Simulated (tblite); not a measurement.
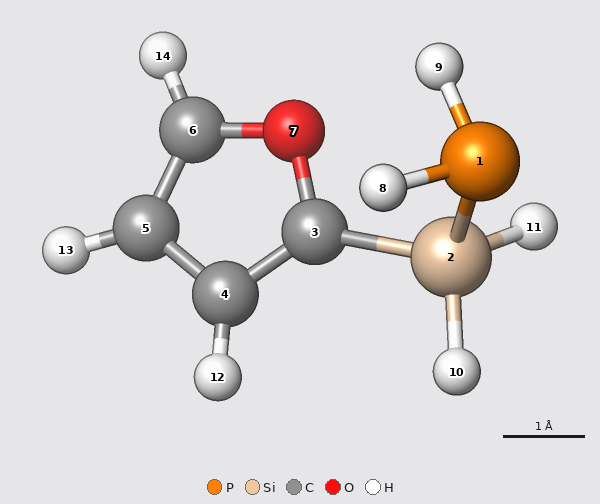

Fig. 1: The structure as given in the input (ball-and-stick view, seen at a tilt; atoms are numbered from 1 in the order of the input). Bond lengths as drawn: C–C 1.36 to 1.41 Å, C–H 1.07 Å, C–O 1.34 to 1.36 Å, C–Si 1.88 Å, H–P 1.38 to 1.39 Å, H–Si 1.46 to 1.47 Å and P–Si 2.25 Å.

Nudged elastic band, with input and output: C4H7OPSi

The run: nudged elastic band of C4H7OPSi, SMILES P[SiH2]c1ccco1. Method and program: GFN2-xTB climbing-image nudged elastic band, gas phase (tblite 0.8.0).

## Input file
```
{"job": {"kind": "neb", "xc": "GFN2-xTB", "basis": "xTB", "atoms": [6, 2, 1, 0], "turn": 120}, "charge": 0, "multiplicity": 1}
P      3.012715    -0.441143     0.756882
Si     1.616442     0.065498    -0.929247
C     -0.175315     0.125819    -0.375120
C     -1.278860    -0.630901    -0.668785
C     -2.345892    -0.110477     0.095672
C     -1.819423     0.925784     0.804954
O     -0.517450     1.074653     0.531582
H      2.275781    -1.521983     1.213573
H      2.422106     0.417782     1.667416
H      1.724734    -0.977439    -1.950983
H      2.015612     1.378271    -1.443506
H     -1.315814    -1.455682    -1.350596
H     -3.359013    -0.456800     0.116593
H     -2.256301     1.606144     1.509399
```

The first line tells a small driver script what to run in tblite; the rest is the geometry in Å.

Machine: 1 CPU thread, shared host.

Command:
```bash
OMP_NUM_THREADS=1 python <driver script> task.json out
```

## The program's output
```
image   E - E0 / eV
  0       0.0000
  1       0.0048
  2       0.0083
  3       0.0104
  4       0.0102
  5       0.0075
  6       0.0031
  7      -0.0014
  8      -0.0037
```

## Results in brief

| quantity | value |
| --- | --- |
| outcome | converged |
| forward barrier | 0.010 eV |
| wall time | 7.9 s |
| peak memory | 0.18 GiB |

Hardware used: one thread of Intel Xeon at 2.5 GHz. The machine was shared with other jobs.
